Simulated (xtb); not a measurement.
Geometry relaxation of MoClOF3 (part 1 of 4)

The run: geometry relaxation of MoClOF3, SMILES [O]=[Mo]([F])([F])([F])[Cl]. Method and program: GFN2-xTB (xtb 6.7.1).

The geometry comes from this level: PBE0-D4/def2-TZVP.

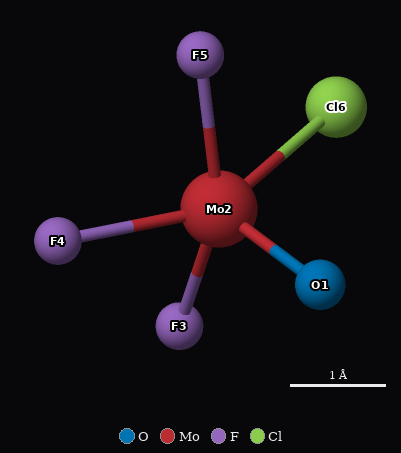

**Figure 1.** The starting structure (ball-and-stick view, seen at a tilt; atoms are numbered from 1 in the order of the input). Sticks mark near contacts. Bond lengths as drawn: Cl–Mo 2.26 Å, F–Mo 1.84 Å and Mo–O 1.64 Å.

### The input (mol.xyz)
```
6
start
O     -0.84390     0.01610    -1.48850
Mo    -0.01480    -0.06290    -0.07710
F     -1.28220    -0.62300     1.12880
F      0.65910    -1.76190     0.10090
F      1.69900     0.38200    -0.56610
Cl    -0.17490     1.98580     0.85600
```

Machine: 1 thread of Intel Xeon (Granite Rapids), 128 GiB of memory available, shared host.

Launch command:
```bash
xtb mol.xyz --ohess vtight --gfn2 --parallel 1 | tee out.txt
```

### Log
```
* xtb version 6.7.1
   ID    Z sym.   atoms
    1    8 O      1
    2   42 Mo     2
    3    9 F      3-5
    4   17 Cl     6

           -------------------------------------------------
          |                Calculation Setup                |
           -------------------------------------------------

          program call               : xtb mol.xyz --ohess vtight --gfn2 --parallel 1
          coordinate file            : mol.xyz
          omp threads                :                     1

           -------------------------------------------------
          |                 G F N 2 - x T B                 |
           -------------------------------------------------

      * Hamiltonian:
        H0-scaling (s, p, d)           1.850000    2.230000    2.230000
        zeta-weighting                 0.500000
      * Dispersion:
        s8                             2.700000
        a1                             0.520000
        a2                             5.000000
        s9                             5.000000
      * Repulsion:
        kExp                           1.500000    1.000000
        rExp                           1.000000
      * Coulomb:
        alpha                          2.000000
        third order                    shell-resolved
        anisotropic                    true
        a3                             3.000000
        a5                             4.000000
        cn-shift                       1.200000
        cn-exp                         4.000000
        max-rad                        5.000000

          ...................................................
          :                      SETUP                      :
          :.................................................:
          :  # basis functions                  36          :
          :  # atomic orbitals                  34          :
          :  # shells                           14          :
          :  # electrons                        40          :
          :  max. iterations                   250          :
          :  Hamiltonian                  GFN2-xTB          :
          :  restarted?                      false          :
          :  GBSA solvation                  false          :
          :  PC potential                    false          :
          :  electronic temp.          300.0000000     K    :
          :  accuracy                    1.0000000          :
          :  -> integral cutoff          0.2500000E+02      :
          :  -> integral neglect         0.1000000E-07      :
          :  -> SCF convergence          0.1000000E-05 Eh   :
          :  -> wf. convergence          0.1000000E-03 e    :
          :  Broyden damping             0.4000000          :
          :  net charge                          0          :
          :  unpaired electrons                  0          :
          ...................................................

 iter      E             dE          RMSdq      gap      omega  full diag
   1    -25.0583104 -0.250583E+02  0.817E+00    2.75       0.0  T
   2    -25.0265323  0.317781E-01  0.101E+01    3.65       1.0  T
   3    -25.1235101 -0.969778E-01  0.321E+00    3.24       1.0  T
   4    -25.0947608  0.287493E-01  0.365E+00    2.73       1.0  T
   5    -25.1255313 -0.307706E-01  0.309E-01    3.07       1.0  T
   6    -25.1255597 -0.283317E-04  0.127E-01    3.08       1.0  T
   7    -25.1255652 -0.547688E-05  0.898E-02    3.08       1.0  T
   8    -25.1255689 -0.371702E-05  0.554E-02    3.08       1.0  T
   9    -25.1255724 -0.350025E-05  0.575E-02    3.08       1.0  T
  10    -25.1255750 -0.263068E-05  0.231E-02    3.08       1.8  T
  11    -25.1255749  0.146612E-06  0.398E-02    3.08       1.0  T
  12    -25.1255756 -0.769147E-06  0.542E-03    3.08       7.5  T
  13    -25.1255756 -0.481717E-08  0.325E-03    3.08      12.6  T
  14    -25.1255756 -0.117356E-07  0.164E-03    3.08      24.9  T
  15    -25.1255756 -0.420550E-08  0.675E-04    3.08      60.5  T
  16    -25.1255756 -0.565791E-09  0.390E-04    3.08     104.5  T

   *** convergence criteria satisfied after 16 iterations ***

         #    Occupation            Energy/Eh            Energy/eV
      -------------------------------------------------------------
         1        2.0000           -1.1198483             -30.4726
       ...           ...                  ...                  ...
        14        2.0000           -0.5480836             -14.9141
        15        2.0000           -0.5444231             -14.8145
        16        2.0000           -0.5364744             -14.5982
        17        2.0000           -0.5363487             -14.5948
        18        2.0000           -0.5138638             -13.9829
        19        2.0000           -0.5014042             -13.6439
        20        2.0000           -0.5008515             -13.6289 (HOMO)
        21                         -0.3878149             -10.5530 (LUMO)
        22                         -0.3139316              -8.5425
        23                         -0.3125458              -8.5048
        24                         -0.2892538              -7.8710
        25                         -0.0938073              -2.5526
       ...                                ...                  ...
        34                          0.4660293              12.6813
      -------------------------------------------------------------
                  HL-Gap            0.1130366 Eh            3.0759 eV
             Fermi-level           -0.4443332 Eh          -12.0909 eV

 SCC (total)                   0 d,  0 h,  0 min,  0.005 sec
 SCC setup                      ...        0 min,  0.000 sec (  1.119%)
 Dispersion                     ...        0 min,  0.000 sec (  0.386%)
 classical contributions        ...        0 min,  0.000 sec (  0.141%)
 integral evaluation            ...        0 min,  0.001 sec ( 16.070%)
 iterations                     ...        0 min,  0.003 sec ( 57.031%)
 molecular gradient             ...        0 min,  0.001 sec ( 24.276%)
 printout                       ...        0 min,  0.000 sec (  0.865%)

         :::::::::::::::::::::::::::::::::::::::::::::::::::::
         ::                     SUMMARY                     ::
         :::::::::::::::::::::::::::::::::::::::::::::::::::::
         :: total energy             -25.086631453166 Eh    ::
         :: gradient norm              0.039129971517 Eh/a0 ::
         :: HOMO-LUMO gap              3.075881614353 eV    ::
         ::.................................................::
         :: SCC energy               -25.125574224186 Eh    ::
         :: -> isotropic ES            0.137347599981 Eh    ::
         :: -> anisotropic ES         -0.000828457295 Eh    ::
         :: -> anisotropic XC          0.000496161425 Eh    ::
         :: -> dispersion             -0.004906514141 Eh    ::
         :: repulsion energy           0.038942771019 Eh    ::
         :: add. restraining           0.000000000000 Eh    ::
         :: total charge               0.000000000000 e     ::
         :::::::::::::::::::::::::::::::::::::::::::::::::::::

      -----------------------------------------------------------
     |                   =====================                   |
     |                        A N C O P T                        |
     |                   =====================                   |
     |               Approximate Normal Coordinate               |
     |                Rational Function Optimizer                |
      -----------------------------------------------------------
      -----------------------------------------------------------
     |                   =====================                   |
     |                        A N C O P T                        |
     |                   =====================                   |
     |               Approximate Normal Coordinate               |
     |                Rational Function Optimizer                |
      -----------------------------------------------------------

          ...................................................
          :                      SETUP                      :
          :.................................................:
          :   optimization level         verytight          :
          :   max. optcycles                   200          :
          :   ANC micro-cycles                  20          :
          :   degrees of freedom                12          :
          :.................................................:
          :   RF solver                   davidson          :
          :   write xtbopt.log                true          :
          :   linear?                        false          :
          :   energy convergence         0.1000000E-06 Eh   :
          :   grad. convergence          0.2000000E-03 Eh/α :
          :   maxmium RF displ.          1.0000000          :
          :   Hlow (freq-cutoff)         0.1000000E-01      :
          :   Hmax (freq-cutoff)         5.0000000          :
          :   S6 in model hess.         20.0000000          :
          ...................................................

generating ANC from exact Hessian ...
Using Lindh-Hessian (1995)
 Shifting diagonal of input Hessian by    5.8399269437828900E-003
 Lowest  eigenvalues of input Hessian
    0.000000    0.000000    0.000000    0.000000    0.000000    0.000000
    0.010000    0.013024    0.023043    0.042951    0.053192    0.073477
    0.085772    0.126751    0.372540    0.737416    1.070500    1.504124
 Highest eigenvalues
    0.085772    0.126751    0.372540    0.737416    1.070500    1.504124

........................................................................
.............................. CYCLE    1 ..............................
........................................................................

 iter      E             dE          RMSdq      gap      omega  full diag
   1    -25.1255756 -0.251256E+02  0.660E-05    3.08       0.0  T
   2    -25.1255756  0.594014E-11  0.112E-04    3.08     363.6  T
   3    -25.1255756 -0.123741E-10  0.167E-05    3.08    2450.8  T
     SCC iter.                  ...        0 min,  0.001 sec
     gradient                   ...        0 min,  0.001 sec
 * total energy  :   -25.0866315 Eh     change       -0.1857217E-09 Eh
   gradient norm :     0.0391305 Eh/α   predicted     0.0000000E+00 (-100.00%)
   displ. norm   :     0.2879671 α      lambda       -0.8408586E-02
   maximum displ.:     0.1729175 α      in ANC's #6, #5, #8, ...

........................................................................
.............................. CYCLE    2 ..............................
........................................................................

 iter      E             dE          RMSdq      gap      omega  full diag
   1    -25.1364363 -0.251364E+02  0.756E-01    3.60       0.0  T
   2    -25.1368246 -0.388343E-03  0.957E-01    3.60       1.0  T
   3    -25.1375511 -0.726504E-03  0.359E-01    3.64       1.0  T
   4    -25.1375891 -0.379858E-04  0.234E-01    3.66       1.0  T
   5    -25.1375650  0.241302E-04  0.184E-01    3.65       1.0  T
   6    -25.1376081 -0.430666E-04  0.441E-02    3.67       1.0  T
   7    -25.1376100 -0.194991E-05  0.373E-02    3.67       1.1  T
   8    -25.1376120 -0.195887E-05  0.269E-02    3.66       1.5  T
   9    -25.1376126 -0.635316E-06  0.113E-02    3.66       3.6  T
  10    -25.1376127 -0.990854E-07  0.458E-03    3.66       8.9  T
  11    -25.1376127 -0.546914E-08  0.206E-03    3.66      19.8  T
  12    -25.1376127 -0.133886E-08  0.262E-04    3.66     155.5  T
  13    -25.1376127 -0.717115E-10  0.124E-04    3.66     328.5  T
     SCC iter.                  ...        0 min,  0.002 sec
     gradient                   ...        0 min,  0.001 sec
 * total energy  :   -25.0912929 Eh     change       -0.4661462E-02 Eh
   gradient norm :     0.0279493 Eh/α   predicted    -0.4552934E-02 (  -2.33%)
   displ. norm   :     0.1085379 α      lambda       -0.1939420E-02
   maximum displ.:     0.0587354 α      in ANC's #3, #9, #5, ...

........................................................................
.............................. CYCLE    3 ..............................
........................................................................

 iter      E             dE          RMSdq      gap      omega  full diag
   1    -25.1409123 -0.251409E+02  0.324E-01    3.74       0.0  T
   2    -25.1408675  0.447536E-04  0.474E-01    3.65       1.0  T
   3    -25.1410959 -0.228400E-03  0.156E-01    3.67       1.0  T
   4    -25.1411048 -0.882275E-05  0.108E-01    3.67       1.0  T
   5    -25.1411073 -0.254694E-05  0.514E-02    3.67       1.0  T
   6    -25.1411086 -0.126917E-05  0.216E-02    3.67       1.9  T
   7    -25.1411087 -0.117075E-06  0.120E-02    3.67       3.4  T
   8    -25.1411089 -0.223575E-06  0.104E-02    3.67       3.9  T
   9    -25.1411090 -0.866036E-07  0.183E-03    3.67      22.3  T
  10    -25.1411090 -0.263884E-08  0.961E-04    3.67      42.5  T
  11    -25.1411090 -0.130635E-08  0.560E-04    3.67      73.0  T
     SCC iter.                  ...        0 min,  0.002 sec
     gradient                   ...        0 min,  0.001 sec
 * total energy  :   -25.0927632 Eh     change       -0.1470266E-02 Eh
   gradient norm :     0.0141724 Eh/α   predicted    -0.9811330E-03 ( -33.27%)
   displ. norm   :     0.2008510 α      lambda       -0.1457861E-02
   maximum displ.:     0.1419199 α      in ANC's #2, #5, #9, ...

........................................................................
.............................. CYCLE    4 ..............................
........................................................................

 iter      E             dE          RMSdq      gap      omega  full diag
   1    -25.1451084 -0.251451E+02  0.471E-01    3.78       0.0  T
   2    -25.1450849  0.235000E-04  0.549E-01    3.65       1.0  T
   3    -25.1454463 -0.361405E-03  0.205E-01    3.69       1.0  T
   4    -25.1454491 -0.285480E-05  0.170E-01    3.69       1.0  T
   5    -25.1454538 -0.463349E-05  0.105E-01    3.68       1.0  T
   6    -25.1454579 -0.410698E-05  0.283E-02    3.68       1.4  T
   7    -25.1454582 -0.331155E-06  0.217E-02    3.68       1.9  T
   8    -25.1454591 -0.850999E-06  0.142E-02    3.68       2.9  T
   9    -25.1454593 -0.290007E-06  0.119E-02    3.68       3.4  T
  10    -25.1454594 -0.408937E-07  0.237E-03    3.68      17.2  T
  11    -25.1454594 -0.218735E-08  0.980E-04    3.68      41.7  T
  12    -25.1454594 -0.303562E-09  0.515E-04    3.68      79.3  T
     SCC iter.                  ...        0 min,  0.002 sec
     gradient                   ...        0 min,  0.001 sec
 * total energy  :   -25.0933580 Eh     change       -0.5948512E-03 Eh
   gradient norm :     0.0063818 Eh/α   predicted    -0.7583372E-03 (  27.48%)
   displ. norm   :     0.1688902 α      lambda       -0.6733964E-03
   maximum displ.:     0.1601422 α      in ANC's #3, #6, #5, ...

........................................................................
.............................. CYCLE    5 ..............................
........................................................................
```

The xtb run behind this (6 atoms in its input) took 0.2 s (wall time) on one thread of Intel Xeon 6975P-C (Granite Rapids). The machine was shared, so the time is rough.
